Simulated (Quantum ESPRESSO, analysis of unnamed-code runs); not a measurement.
**BN (F-43m):V_B-H1 (−2), modes by finite differences (Quantum ESPRESSO)**

Aim: the highest vibrational modes at V_B-H1 in BN (F-43m), charge −2, from forces under small displacements. Model: a cell of 64 host atoms with 1 B taken out and 1 H put in.

Method: Quantum ESPRESSO plane-wave DFT, PBE, GBRV 1.5 PBE potentials; relaxation and finite-displacement force constants of a defect supercell, in Quantum ESPRESSO 7.5.

### 1. The starting structure

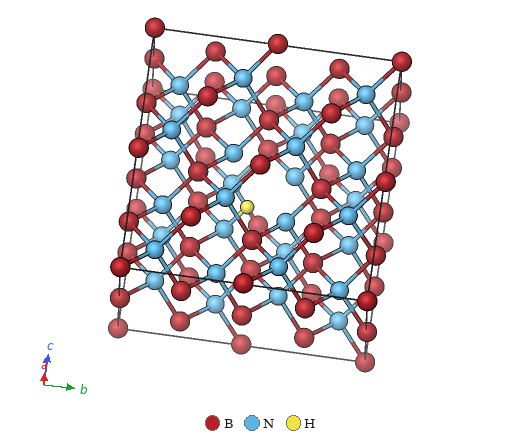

The starting structure, seen from a free direction (boron red, nitrogen blue, hydrogen yellow). Bonds to atoms that aren't drawn are left out. Some periodic images of atoms are drawn too.

The cell holds 64 atoms: 31 B, 32 N and 1 H. Its edges and angles: a = 7.249 Å, b = 7.249 Å, c = 7.249 Å, α = 90.0°, β = 90.0°, γ = 90.0°. It derives from BN. Nearest the centre at fractional (0.500, 0.500, 0.500): H64 at 0.56 Å, N53 at 1.55 Å, N31 at 1.58 Å, N46 at 1.58 Å, N8 at 1.58 Å, B59 at 2.54 Å, B50 at 2.55 Å, B42 at 2.55 Å. The cell carries charge −2.

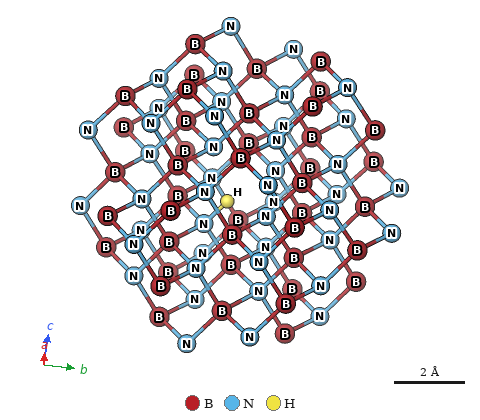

The atoms within 5 Å of the centre.

The host's cell was relaxed beforehand at this level; the supercell's shortest repeat is 7.2 Å, and it is sampled at the zone centre.

### 2. Relaxation

Harmonic modes want a structure without forces; the start is slightly displaced and has no symmetry.

pw.in reads:

```
&CONTROL
  calculation = 'relax'
  prefix = 'pwscf'
  outdir = './tmp'
  pseudo_dir = './pseudo'
  tprnfor = .true.
  disk_io = 'low'
  nstep = 90
  forc_conv_thr = 0.00047
  etot_conv_thr = 0.0001
/
&SYSTEM
  ibrav = 0
  nat = 64
  ntyp = 3
  ecutwfc = 45
  ecutrho = 360
  nbnd = 136
  occupations = 'smearing'
  smearing = 'fd'
  degauss = 0.00073499
  tot_charge = -2
  nosym = .true.
/
&ELECTRONS
  conv_thr = 6d-08
  electron_maxstep = 100
  mixing_beta = 0.5
/
&IONS
  ion_dynamics = 'bfgs'
/
ATOMIC_SPECIES
B     10.8100 b_pbe_v1.4.uspp.F.UPF
N     14.0070 n_pbe_v1.2.uspp.F.UPF
H      1.0080 h_pbe_v1.4.uspp.F.UPF
CELL_PARAMETERS angstrom
   7.2487577821    0.0000000000    0.0000000000
   0.0000000000    0.0000000000   -7.2487577821
   0.0000000000    7.2487577821    0.0000000000
ATOMIC_POSITIONS crystal
B      0.0000025456    0.0005672790    0.0006182001
B     -0.0018429196    0.2520520341    0.2490591406
B      0.2501244564    0.0010185328    0.2527733343
B      0.2487160388    0.2492614865    0.0010136400
N      0.1252181358    0.1250605314    0.3730745638
N      0.1264388049    0.3759469535    0.1222183899
N      0.3710657616    0.1288111393    0.1223315337
N      0.3745135212    0.3744386672    0.3723772476
B      0.0003243682    0.0052079814    0.4996131800
B     -0.0011147280    0.2497655274    0.7498996360
B      0.2468336593    0.0020248692    0.7490113756
B      0.2483262569    0.2516710477    0.5021953388
N      0.1249327022    0.1262076561    0.8768300857
N      0.1247688529    0.3748680151    0.6252285857
N      0.3724649674    0.1221881594    0.6251575585
N      0.3717984625    0.3747530183    0.8767783378
B     -0.0013274076    0.4984226407    0.0041395021
B     -0.0024817126    0.7488066447    0.2501541979
B      0.2496093494    0.5001376456    0.2514131599
B      0.2513807488    0.7513981615    0.0029767637
N      0.1254203588    0.6247366409    0.3740412683
N      0.1225433145    0.8754059923    0.1238012396
N      0.3768598301    0.6277388026    0.1273698309
N      0.3733556306    0.8791229543    0.3763386502
B     -0.0009584467    0.4973988337    0.4997986822
B      0.0014265973    0.7507627015    0.7493228907
B      0.2494822656    0.5008857206    0.7531526700
B      0.2493715881    0.7502499127    0.5007296196
N      0.1245917558    0.6250238416    0.8726946385
N      0.1240820885    0.8736485509    0.6274130916
N      0.3749500391    0.6257032989    0.6263830943
N      0.3771771862    0.8737927952    0.8749888266
B      0.4973287287    0.0034934347    0.0007173920
B      0.4957882530    0.2518622383    0.2493699399
B      0.7503394777    0.0017211015    0.2546451200
B      0.7487088610    0.2489797977    0.0004250465
N      0.6246349594    0.1235463793    0.3745738642
N      0.6260758553    0.3751638515    0.1228609938
N      0.8750730198    0.1244623097    0.1228179338
N      0.8732246134    0.3746011470    0.3770115172
B      0.5001848037    0.0002454417    0.4987769732
B      0.4958660235    0.2492491683    0.7476587558
B      0.7455953135    0.0036132325    0.7517519040
B      0.7515659342    0.2483880181    0.4982503960
N      0.6252709800    0.1224151114    0.8718197966
N      0.6279833536    0.3755668204    0.6248638286
N      0.8746691841    0.1227266724    0.6229820977
N      0.8738765828    0.3766415842    0.8748940707
B      0.4987044544    0.4973987212   -0.0026440223
B      0.4996811435    0.7499724271    0.2519988010
B      0.7485630568    0.5011592974    0.2493239836
B      0.7500164699    0.7506206340   -0.0007765472
N      0.6221472877    0.6215772255    0.3733303775
N      0.6236110036    0.8743019638    0.1228187426
N      0.8779120966    0.6254314984    0.1219911583
N      0.8736920810    0.8734792014    0.3713558870
B      0.4999514870    0.7515567732    0.7501478360
B      0.7509410940    0.5002957125    0.7488840212
B      0.7477066537    0.7472363571    0.4974834941
N      0.6239506381    0.6250699232    0.8756035800
N      0.6240871294    0.8736961574    0.6239488662
N      0.8743753393    0.6249540165    0.6246866146
N      0.8774345723    0.8742082776    0.8764081950
H      0.4562937904    0.4554951187    0.4546002644
K_POINTS gamma
```

Command:

```sh
> OMP_NUM_THREADS=1 mpirun -n 4 pw.x -in pw.in > pw.out
```

The log of the run:

```text
[shortened: banners, details of potentials and solvers, and blank lines are left out]
     gamma-point specific algorithms are used
     bravais-lattice index     =            0
     lattice parameter (alat)  =      13.6982  a.u.
     unit-cell volume          =    2570.3210 (a.u.)^3
     number of atoms/cell      =           64
     number of atomic types    =            3
     number of electrons       =       256.00
     number of Kohn-Sham states=          136
     kinetic-energy cutoff     =      45.0000  Ry
     charge density cutoff     =     360.0000  Ry
     scf convergence threshold =      6.0E-08
     mixing beta               =       0.5000
     number of iterations used =            8  plain     mixing
     energy convergence thresh.=      1.0E-04
     force convergence thresh. =      4.7E-04
     Exchange-correlation=  SLA  PW   PBX  PBC
                           (   1   4   3   4   0   0   0)
     nstep                     =           90
     crystal axes: (cart. coord. in units of alat)
               a(1) = (   1.000000   0.000000   0.000000 )
               a(2) = (   0.000000   0.000000  -1.000000 )
               a(3) = (   0.000000   1.000000   0.000000 )
     PseudoPot. # 1 for B  read from file:
     b_pbe_v1.4.uspp.F.UPF
     Pseudo is Ultrasoft + core correction, Zval =  3.0
     PseudoPot. # 2 for N  read from file:
     n_pbe_v1.2.uspp.F.UPF
     Pseudo is Ultrasoft + core correction, Zval =  5.0
     PseudoPot. # 3 for H  read from file:
     h_pbe_v1.4.uspp.F.UPF
     Pseudo is Ultrasoft, Zval =  1.0
     atomic species   valence    mass     pseudopotential
     B                 3.00    10.81000     B ( 1.00)
     N                 5.00    14.00700     N ( 1.00)
     H                 1.00     1.00800     H ( 1.00)
     No symmetry found
     site n.     atom                  positions (alat units)
         1        B      tau(   1) = (   0.0000025   0.0006182  -0.0005673  )
         2        B      tau(   2) = (  -0.0018429   0.2490591  -0.2520520  )
         3        B      tau(   3) = (   0.2501245   0.2527733  -0.0010185  )
         4        B      tau(   4) = (   0.2487160   0.0010136  -0.2492615  )
[...]
number of k points=     1  Fermi-Dirac smearing, width (Ry)=  0.0007
                       cart. coord. in units 2pi/alat
        k(    1) = (   0.0000000   0.0000000   0.0000000), wk =   2.0000000
     Dense  grid:   148350 G-vectors     FFT dimensions: (  90,  90,  90)
     Smooth grid:    52472 G-vectors     FFT dimensions: (  60,  60,  60)
     starting charge     253.9910, renormalised to     256.0000
     Self-consistent Calculation
     iteration #  1     ecut=    45.00 Ry     beta= 0.50
     total energy              =    -845.49344450 Ry
     estimated scf accuracy    <       7.01717342 Ry
     iteration #  2     ecut=    45.00 Ry     beta= 0.50
     total energy              =    -846.94574467 Ry
     estimated scf accuracy    <       0.71186040 Ry
     iteration #  3     ecut=    45.00 Ry     beta= 0.50
     total energy              =    -846.98242722 Ry
     estimated scf accuracy    <       0.16792604 Ry
[...]
[... 50 further cycles ...]
[...]
estimated scf accuracy    <       0.00000007 Ry
     iteration #  4     ecut=    45.00 Ry     beta= 0.50
     total energy              =    -847.15754486 Ry
     estimated scf accuracy    <          7.7E-09 Ry
     iteration #  5     ecut=    45.00 Ry     beta= 0.50
     total energy              =    -847.15754486 Ry
     estimated scf accuracy    <          1.1E-09 Ry
     iteration #  6     ecut=    45.00 Ry     beta= 0.50
     End of self-consistent calculation
          k = 0.0000 0.0000 0.0000 (  6567 PWs)   bands (ev):
    -9.3567  -7.5296  -7.4667  -7.4663  -7.3605  -7.3602  -7.1602  -5.9435
    -5.8034  -5.8030  -5.7538  -5.7537  -5.7058  -5.7010  -5.6879  -5.6876
    -5.6127  -5.6126  -5.4307  -5.2123  -4.9023  -4.9021  -4.5006  -3.8540
    -3.8535  -3.7737  -3.4922  -3.4768  -3.4763  -3.3472  -2.9262  -2.9253
[...]
the Fermi energy is    14.5030 ev
!    total energy              =    -847.15754486 Ry
     estimated scf accuracy    <          8.0E-11 Ry
     smearing contrib. (-TS)   =       0.00000000 Ry
     internal energy E=F+TS    =    -847.15754486 Ry
     The total energy is F=E-TS. E is the sum of the following terms:
     one-electron contribution =     133.72534500 Ry
     hartree contribution      =     120.08166453 Ry
     xc contribution           =    -273.22787831 Ry
     ewald contribution        =    -827.73667609 Ry
     convergence has been achieved in   6 iterations
     Forces acting on atoms (cartesian axes, Ry/au):
     atom    1 type  1   force =     0.00008475    0.00019124   -0.00002078
     atom    2 type  1   force =    -0.00020704    0.00007700   -0.00004951
     atom    3 type  1   force =     0.00009533    0.00005910    0.00023437
     atom    4 type  1   force =     0.00014617   -0.00024350   -0.00000941
[...]
Total force =     0.002153     Total SCF correction =     0.000016
     Energy error            =      1.4E-05 Ry
     Gradient error          =      7.5E-04 Ry/Bohr
     number of scf cycles    =   9
     number of bfgs steps    =   8
     energy             old  =    -847.1575310492 Ry
     energy             new  =    -847.1575448645 Ry
     CASE: energy            _new < energy            _old
     new trust radius        =       0.0022220083 bohr
     new conv_thr            =       0.0000000006 Ry
ATOMIC_POSITIONS (crystal)
B               -0.0005270613        0.0003331922       -0.0000063868
B               -0.0013984812        0.2512465527        0.2509373733
B                0.2504102775       -0.0005794322        0.2509252928
B                0.2503963274        0.2512413317       -0.0009076227
[...]
Self-consistent Calculation
     iteration #  1     ecut=    45.00 Ry     beta= 0.50
     total energy              =    -847.15755000 Ry
     estimated scf accuracy    <       0.00000161 Ry
     iteration #  2     ecut=    45.00 Ry     beta= 0.50
     total energy              =    -847.15755020 Ry
     estimated scf accuracy    <       0.00000020 Ry
     iteration #  3     ecut=    45.00 Ry     beta= 0.50
     total energy              =    -847.15755024 Ry
     estimated scf accuracy    <       0.00000003 Ry
     iteration #  4     ecut=    45.00 Ry     beta= 0.50
     total energy              =    -847.15755024 Ry
     estimated scf accuracy    <          3.4E-09 Ry
     iteration #  5     ecut=    45.00 Ry     beta= 0.50
     End of self-consistent calculation
          k = 0.0000 0.0000 0.0000 (  6567 PWs)   bands (ev):
    -9.3565  -7.5294  -7.4660  -7.4659  -7.3604  -7.3603  -7.1609  -5.9435
    -5.8031  -5.8027  -5.7534  -5.7533  -5.7059  -5.7004  -5.6879  -5.6878
    -5.6130  -5.6127  -5.4308  -5.2126  -4.9024  -4.9023  -4.5010  -3.8538
    -3.8534  -3.7735  -3.4916  -3.4767  -3.4763  -3.3475  -2.9264  -2.9258
[...]
the Fermi energy is    14.5032 ev
!    total energy              =    -847.15755024 Ry
     estimated scf accuracy    <          4.8E-10 Ry
     smearing contrib. (-TS)   =       0.00000000 Ry
     internal energy E=F+TS    =    -847.15755024 Ry
     The total energy is F=E-TS. E is the sum of the following terms:
     one-electron contribution =     133.73610835 Ry
     hartree contribution      =     120.07648771 Ry
     xc contribution           =    -273.22788138 Ry
     ewald contribution        =    -827.74226493 Ry
     convergence has been achieved in   5 iterations
     Forces acting on atoms (cartesian axes, Ry/au):
     atom    1 type  1   force =     0.00007834    0.00012993   -0.00000242
     atom    2 type  1   force =    -0.00026898    0.00005945   -0.00007851
     atom    3 type  1   force =     0.00007099    0.00011428    0.00025743
     atom    4 type  1   force =     0.00016841   -0.00019459   -0.00012699
[...]
Total force =     0.001394     Total SCF correction =     0.000028
     Energy error            =      5.4E-06 Ry
     Gradient error          =      4.2E-04 Ry/Bohr
     bfgs converged in  10 scf cycles and   9 bfgs steps
     (criteria: energy <  1.0E-04 Ry, force <  4.7E-04 Ry/Bohr)
     End of BFGS Geometry Optimization
     Final energy             =    -847.1575502411 Ry
Begin final coordinates
ATOMIC_POSITIONS (crystal)
B               -0.0005270613        0.0003331922       -0.0000063868
B               -0.0013984812        0.2512465527        0.2509373733
B                0.2504102775       -0.0005794322        0.2509252928
B                0.2503963274        0.2512413317       -0.0009076227
[...]
End final coordinates
   JOB DONE.
```

Run time: 62 s. Hardware: 4 MPI ranks of Arm Neoverse V2, shared host; peak memory 0.59 GiB.

The steps of the relaxation:

```
step  energy less that of the first step (eV)
   0                                   0.0000
   1                                  -1.7722
   2                                  -2.0298
   3                                  -2.0818
   4                                  -2.0986
   5                                  -2.1039
   6                                  -2.1053
   7                                  -2.1059
   8                                  -2.1061
   9                                  -2.1062
```

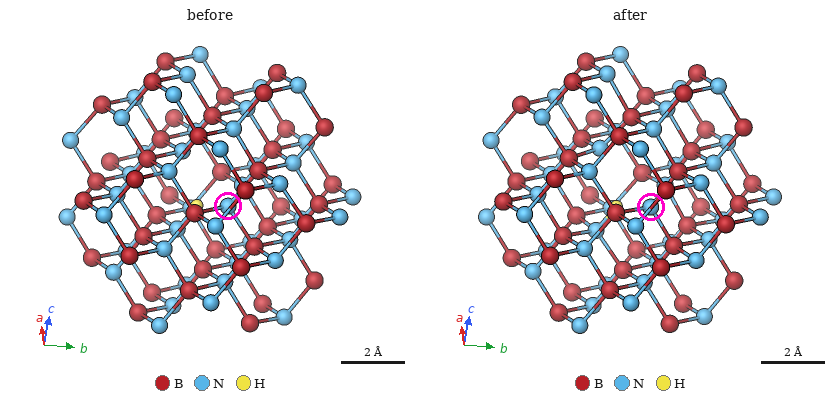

Before and after: the atoms that start within 5 Å of the centre. N53, which moves most, is ringed if it is among them.

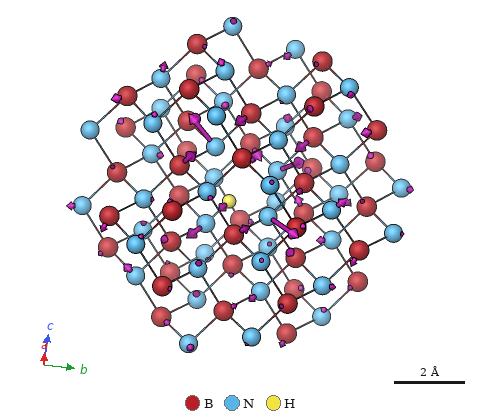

Displacements in the relaxation near the centre, exaggerated; the longest in the cell stands for 0.15 Å.

The atoms that moved most (Å):

```
atom      dx      dy      dz  length
 N53   0.089  -0.073  -0.099   0.151
 N31  -0.088   0.062  -0.069   0.128
 N46   0.046   0.073   0.087   0.122
  N8  -0.051  -0.033   0.045   0.075
 B44  -0.036   0.049  -0.034   0.070
 B42   0.062  -0.004  -0.028   0.068
 B57  -0.039  -0.032   0.040   0.064
 B58  -0.041  -0.023   0.035   0.059
```

From the first step to the last the energy fell by 2.106 eV, and the largest move was 0.15 Å (N53).

### 3. Displaced atoms

Forces at +u and −u give one row of force constants by a central difference; the threshold is tighter, since small differences of forces are read.

5 atoms, the light atom and those nearest to it (N8, N31, N46, N53 and H64) are moved by ±0.015 Å along x, y and z, one at a time: 30 runs. The first:

pw.in reads:

```
&CONTROL
  calculation = 'scf'
  prefix = 'pwscf'
  outdir = './tmp'
  pseudo_dir = './pseudo'
  tprnfor = .true.
  disk_io = 'low'
/
&SYSTEM
  ibrav = 0
  nat = 64
  ntyp = 3
  ecutwfc = 45
  ecutrho = 360
  nbnd = 136
  occupations = 'smearing'
  smearing = 'fd'
  degauss = 0.00073499
  tot_charge = -2
  nosym = .true.
/
&ELECTRONS
  conv_thr = 1d-09
  electron_maxstep = 100
  mixing_beta = 0.5
  startingpot = 'file'
  startingwfc = 'file'
/
ATOMIC_SPECIES
B     10.8100 b_pbe_v1.4.uspp.F.UPF
N     14.0070 n_pbe_v1.2.uspp.F.UPF
H      1.0080 h_pbe_v1.4.uspp.F.UPF
CELL_PARAMETERS angstrom
   7.2487577821    0.0000000000    0.0000000000
   0.0000000000    0.0000000000   -7.2487577821
   0.0000000000    7.2487577821    0.0000000000
ATOMIC_POSITIONS crystal
B     -0.0005270613    0.0003331922   -0.0000063868
B     -0.0013984812    0.2512465527    0.2509373733
[... 5 atom lines left out ...]
N      0.3695794392    0.3682348900    0.3678733293
[... 22 atom lines left out ...]
N      0.3627631733    0.6352413693    0.6349272587
[... 14 atom lines left out ...]
N      0.6343807256    0.3636148228    0.6348820905
[... 6 atom lines left out ...]
N      0.6343630508    0.6352011876    0.3632949072
[... 4 atom lines left out ...]
B      0.7452368393    0.4954550838    0.7457491120
[... 5 atom lines left out ...]
H      0.4522528390    0.4524625672    0.4519977441
K_POINTS gamma
```

The log of the run:

```text
[shortened: banners, details of potentials and solvers, and blank lines are left out]
[banner, memory and clock lines left out]
     gamma-point specific algorithms are used
     bravais-lattice index     =            0
     lattice parameter (alat)  =      13.6982  a.u.
     unit-cell volume          =    2570.3210 (a.u.)^3
     number of atoms/cell      =           64
     number of atomic types    =            3
     number of electrons       =       256.00
     number of Kohn-Sham states=          136
     kinetic-energy cutoff     =      45.0000  Ry
     charge density cutoff     =     360.0000  Ry
     scf convergence threshold =      1.0E-09
     mixing beta               =       0.5000
     number of iterations used =            8  plain     mixing
     Exchange-correlation=  SLA  PW   PBX  PBC
                           (   1   4   3   4   0   0   0)
     crystal axes: (cart. coord. in units of alat)
               a(1) = (   1.000000   0.000000   0.000000 )
[...]
The initial density is read from file :
     ./tmp/pwscf.save/charge-density
     Self-consistent Calculation
     iteration #  1     ecut=    45.00 Ry     beta= 0.50
     total energy              =    -847.15405946 Ry
     estimated scf accuracy    <       0.01501476 Ry
     iteration #  2     ecut=    45.00 Ry     beta= 0.50
[...]
total energy              =    -847.15718401 Ry
     estimated scf accuracy    <          1.2E-09 Ry
     iteration #  9     ecut=    45.00 Ry     beta= 0.50
[...]
k = 0.0000 0.0000 0.0000 (  6567 PWs)   bands (ev):
    -9.3566  -7.5275  -7.4665  -7.4662  -7.3610  -7.3596  -7.1627  -5.9426
[...]
the Fermi energy is    14.5031 ev
!    total energy              =    -847.15718401 Ry
     estimated scf accuracy    <          2.6E-10 Ry
[...]
convergence has been achieved in   9 iterations
     Forces acting on atoms (cartesian axes, Ry/au):
     atom    1 type  1   force =     0.00000093    0.00013997   -0.00001247
[...]
Total force =     0.029176     Total SCF correction =     0.000027
```

The job ended after 7.5 s (4 MPI ranks; peak memory 0.48 GiB; 30 s of CPU time).

Force on H64 when it is itself moved (eV/Å):

```
move       Fx       Fy       Fz
  −x   0.1865   0.1352  -0.1324
  +x  -0.2014  -0.1100   0.1129
  −y   0.1173   0.2030  -0.1322
  +y  -0.1280  -0.1823   0.1129
  −z  -0.1280  -0.1100   0.1853
  +z   0.1173   0.1350  -0.2003
```

The 30 runs took 3.7 min together.

### 4. The modes

The force constants among the moved atoms are symmetrised, corrected on the diagonal by the sum over all atoms, weighted by the masses and diagonalised.

Frequencies (cm⁻¹): 638, 638, 684, 737, 780, 782, 904, 905, 905, 932, 936, 936, 1187, 1191, 2899.

The highest, neighbours within 1.3 cm⁻¹ together:

```
mode (cm⁻¹)  modes  mostly on  share
       2899      1        H64   0.93
       1191      1        H64   0.82
       1187      1        H64   0.81
        936      2  3 N atoms   1.00
        932      1  3 N atoms   0.99
        905      3  3 N atoms   0.99
        782      1         N8   0.84
        780      1         N8   0.83
```

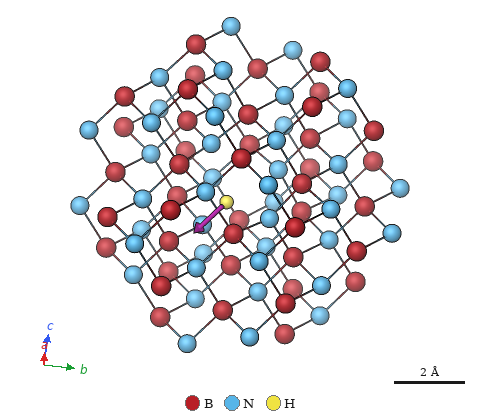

Displacements in the mode at 2899 cm⁻¹; arrows are exaggerated.

With one mass changed (modes that lie mostly on that atom and can be followed):

```
atom  new mass (u)  mode (cm⁻¹)  with the new mass (cm⁻¹)  old over new
 H64         2.014         2898                      2121         1.367
 H64         2.014         1191                       967         1.231
 H64         2.014         1187                       967         1.228
```

### 5. What came out

```yaml
atoms_displaced: 5
highest_modes: 2899, 1191, 1187, 936 (2 modes) cm⁻¹
highest_mode_lies_on: H64, share 0.93
```

In words: The highest mode lies at 2899 cm⁻¹, with a share of 0.93 on H64. In the relaxed cell the nearest neighbours of H64 are N8 at 1.06 Å, N53 at 1.98 Å and N46 at 1.98 Å. A mass of 2.01 u on H64 moves the 2898 cm⁻¹ mode to 2121 cm⁻¹, a ratio of 1.367 against 1.414 for the atom alone on a fixed wall. The host's spectrum isn't part of this session; modes inside it are discrete here only because the other atoms are held. The runs told in this session's steps took 4.7 min of wall time together, on 4 MPI ranks. Limits: harmonic modes at zero temperature, one cell at the zone centre, and PBE's own bond lengths, which move frequencies by a few per cent; hydrogen in a bridge or a short hydrogen bond is strongly anharmonic, and modes on the outer displaced atoms depend on the cut.

[Logs are printed without paths, hosts, clocks, repeated set-up lines and the standing remarks that a program may print on its own settings, such as how far it seeks lower states.]

[Hosts, paths, dates, database ids (printed as entryN), source tags and the programs' standing remarks are cut or masked in the printed files.]
